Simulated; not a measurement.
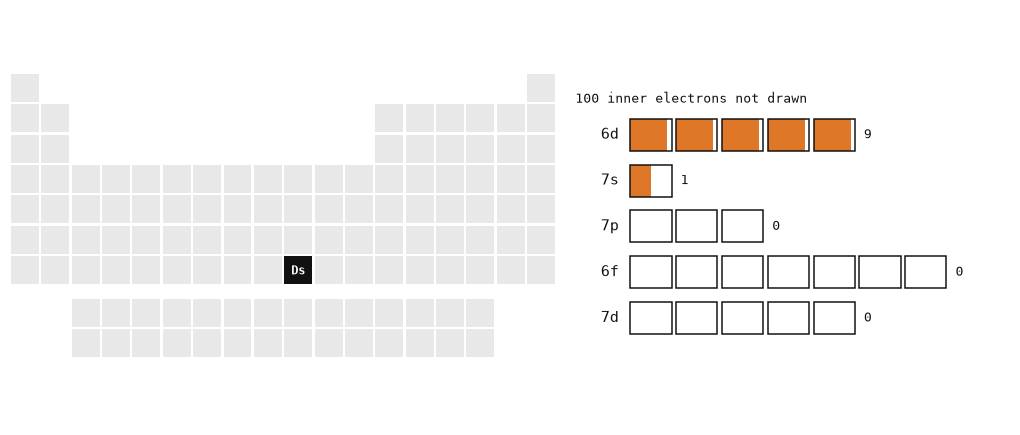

Left, the place of darmstadtium in the periodic table; right, the outer shells as the input fills them: a box for each of the 2l + 1 orbitals, shaded by the share of the shell that is filled, with the electron count at the right.

## Atomic calculation for Ds

A free Ds atom in the configuration [Rn] 5f14 6d9 7s1 (high spin). Computed at this level: scalar-relativistic Kohn-Sham, r2SCAN, spin-polarised, spherical densities, finite nucleus (the in-house radial solver).

**Key numbers**

| quantity | value |
| --- | --- |
| outcome | converged |
| total energy | −44680.0488 hartree |
| kinetic energy | 58219.6597 hartree |
| electron–nucleus energy | −118267.2515 hartree |
| Hartree energy | 16026.3871 hartree |
| exchange–correlation energy | −658.844110 hartree |
| radius at density 0.001 e/bohr³ | 4.40 bohr |
| SCF iterations | 11 |
| hardware | 1 CPU thread, shared host |

**Input file**
```
Z 110
configuration [Rn] 5f14 6d9 7s1 7p0 6f0 7d0
relativity scalar-relativistic
functional r2scan,r2scan
spin polarised
nucleus finite rms 6.0522 fm
c 137.035999084
```

Energies in input and log are in hartree, lengths in bohr (the nuclear radius in fm).

**The program's output**
```
1s      1   1.0000       -6728.85939862
2s      1   1.0000       -1358.98254555
2p      1   3.0000       -1034.29615761
3s      1   1.0000        -362.85044004
3p      1   3.0000        -275.79375763
3d      1   5.0000        -220.68628765
4s      1   1.0000        -102.67449293
4p      1   3.0000         -74.43122396
4d      1   5.0000         -53.35852876
4f      1   7.0000         -33.52139423
5s      1   1.0000         -25.95768098
5p      1   3.0000         -16.68903517
5d      1   5.0000          -9.07936755
5f      1   7.0000          -2.07749144
6s      1   1.0000          -4.40141548
6p      1   3.0000          -1.99035775
6d      1   5.0000          -0.23412407
7s      1   1.0000          -0.32656193
7p      1   0.0000          -0.02490408
6f      1   0.0000           0.00027059
7d      1   0.0000           0.00018371
1s      2   1.0000       -6728.85886061
2s      2   1.0000       -1358.98081357
2p      2   3.0000       -1034.29459639
3s      2   1.0000        -362.84985261
3p      2   3.0000        -275.79314563
3d      2   5.0000        -220.68507860
4s      2   1.0000        -102.67281263
4p      2   3.0000         -74.42982246
4d      2   5.0000         -53.35678486
4f      2   7.0000         -33.51965848
5s      2   1.0000         -25.95378717
5p      2   3.0000         -16.68561511
5d      2   5.0000          -9.07580539
5f      2   7.0000          -2.07182973
6s      2   1.0000          -4.39225814
6p      2   3.0000          -1.96932416
6d      2   4.0000          -0.18910149
7s      2   0.0000          -0.26157402
7p      2   0.0000          -0.00818351
6f      2   0.0000           0.00027062
7d      2   0.0000           0.00018375
Etot -44680.04880165121
Ekin 58219.659747736514
Encl -118267.25152992105
Eh 16026.387090738273
Exc -658.8441102049447
err 6.394433002289004e-06
it 11
```

**Orbitals**

| orbital | occupation | energy (eV) | ⟨r⟩ (bohr) | outer maximum (bohr) |
| --- | --- | --- | --- | --- |
| 1s up | 1 | −183101.6 | 0.01016 | 0.00553 |
| 1s down | 1 | −183101.6 | 0.01016 | 0.00553 |
| 2s up | 1 | −36979.8 | 0.04261 | 0.0355 |
| 2s down | 1 | −36979.8 | 0.04261 | 0.0355 |
| 2p up | 3 | −28144.6 | 0.04255 | 0.0326 |
| 2p down | 3 | −28144.6 | 0.04255 | 0.0326 |
| 3s up | 1 | −9873.7 | 0.1110 | 0.103 |
| 3s down | 1 | −9873.6 | 0.1110 | 0.103 |
| 3p up | 3 | −7504.7 | 0.1201 | 0.110 |
| 3p down | 3 | −7504.7 | 0.1201 | 0.110 |
| 3d up | 5 | −6005.2 | 0.1108 | 0.0915 |
| 3d down | 5 | −6005.1 | 0.1108 | 0.0915 |
| 4s up | 1 | −2793.9 | 0.2370 | 0.227 |
| 4s down | 1 | −2793.9 | 0.2370 | 0.227 |
| 4p up | 3 | −2025.4 | 0.2644 | 0.253 |
| 4p down | 3 | −2025.3 | 0.2644 | 0.253 |
| 4d up | 5 | −1452.0 | 0.2731 | 0.256 |
| 4d down | 5 | −1451.9 | 0.2731 | 0.256 |
| 4f up | 7 | −912.164 | 0.2601 | 0.216 |
| 4f down | 7 | −912.116 | 0.2601 | 0.216 |
| 5s up | 1 | −706.344 | 0.4715 | 0.456 |
| 5s down | 1 | −706.239 | 0.4715 | 0.456 |
| 5p up | 3 | −454.132 | 0.5426 | 0.519 |
| 5p down | 3 | −454.039 | 0.5426 | 0.519 |
| 5d up | 5 | −247.062 | 0.6138 | 0.571 |
| 5d down | 5 | −246.965 | 0.6138 | 0.571 |
| 6s up | 1 | −119.769 | 0.9794 | 0.914 |
| 6s down | 1 | −119.519 | 0.9781 | 0.913 |
| 5f up | 7 | −56.531 | 0.7521 | 0.639 |
| 5f down | 7 | −56.377 | 0.7512 | 0.638 |
| 6p up | 3 | −54.160 | 1.237 | 1.11 |
| 6p down | 3 | −53.588 | 1.230 | 1.11 |
| 7s up | 1 | −8.886 | 2.604 | 2.22 |
| 7s down | 0 | −7.118 | 2.678 | 2.23 |
| 6d up | 5 | −6.371 | 1.932 | 1.50 |
| 6d down | 4 | −5.146 | 1.927 | 1.48 |

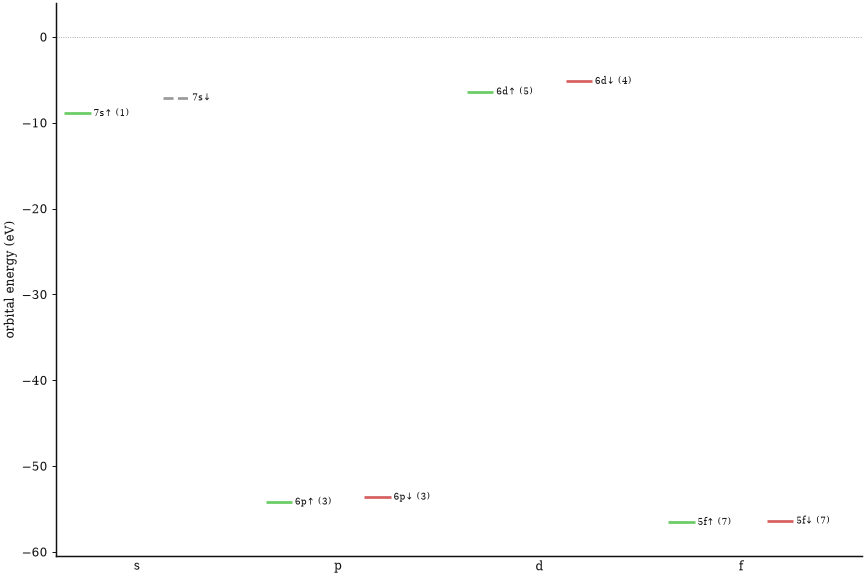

The outer levels are drawn by angular momentum (occupations in brackets, up spins at the left of each column and down spins at the right, empty levels dashed). The highest occupied level is 6d down at −5.15 eV. From the top down the occupied levels run 6d down (−5.15 eV), 6d up (−6.37 eV), 7s up (−8.89 eV), 6p down (−53.6 eV), 6p up (−54.2 eV), 5f down (−56.4 eV), 5f up (−56.5 eV). The lowest empty level drawn is 7s down at −7.12 eV, below the highest occupied one, so this filling isn't the aufbau one. The largest exchange splitting (down less up) among the shells drawn in both spins is that of 7s, 1.77 eV. The order isn't aufbau: the empty 7s down level lies under the highest occupied one.

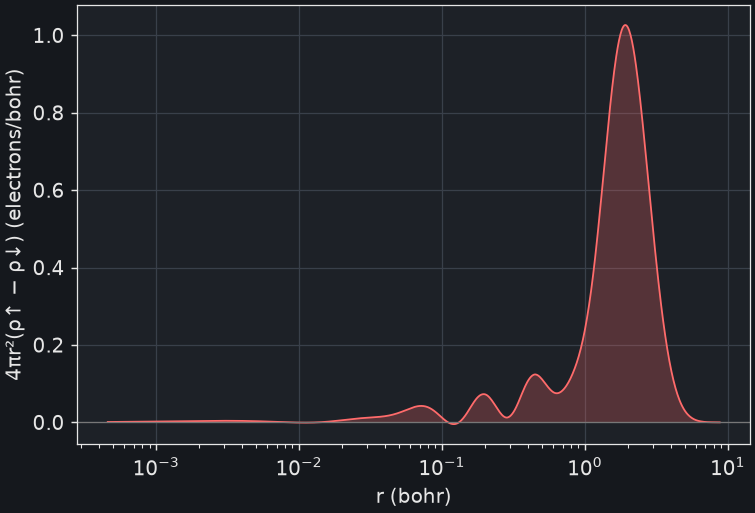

The radial spin density. The curve integrates to 2 unpaired electrons, held by 6d (+1) and 7s (+1). Its largest value, 1.03 electrons/bohr, lies near r = 1.9 bohr. Regions of the opposite sign are negligible.

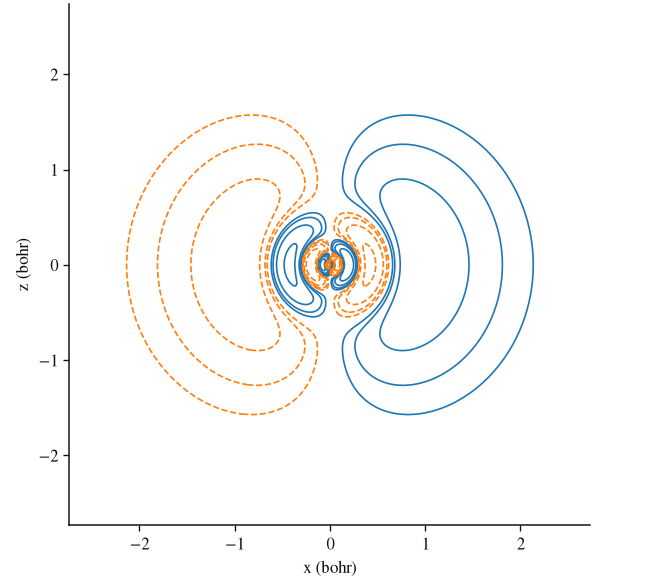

The 6p(x) orbital of down spin. In the xz plane through the nucleus, contours of ψ are drawn, solid for positive and dashed for negative values, each about twice the one before. The radial function comes from the spherical calculation and is multiplied by a real spherical harmonic; the overall sign is chosen so that the largest lobe of P(r) is positive; at the scalar-relativistic level it is the large component. It has the nodal plane yz and 4 radial nodes, at r = 0.0465, 0.132, 0.295 and 0.636 bohr; only the outer 3 can be made out at this scale. The outermost maximum of P² lies at 1.11 bohr, ⟨r⟩ = 1.23 bohr, 90 % of the charge lies within 1.76 bohr, and the eigenvalue is −53.6 eV, with 3 electrons in the shell for this spin.

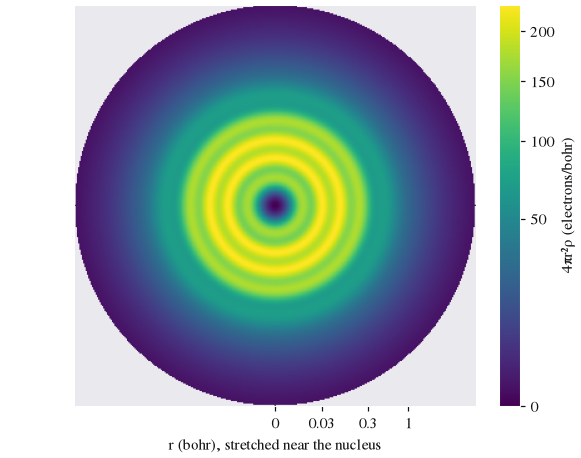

The radial density 4πr²ρ as a disc about the nucleus, with the radius drawn as r to the power 0.3. There are 5 maxima, at r = 0.00556, 0.0321, 0.0929, 0.219 and 0.507 bohr, parted by minima at 0.0127, 0.0570, 0.159 and 0.418 bohr, inside which lie 1.8, 10.6, 30.3 and 62.7 electrons. The outermost maximum rises little above the minimum before it. The configuration has 7 principal shells, so not every shell has a maximum of its own.

Cost: the run behind this took 0.26 s of wall time on one thread (processor not recorded).
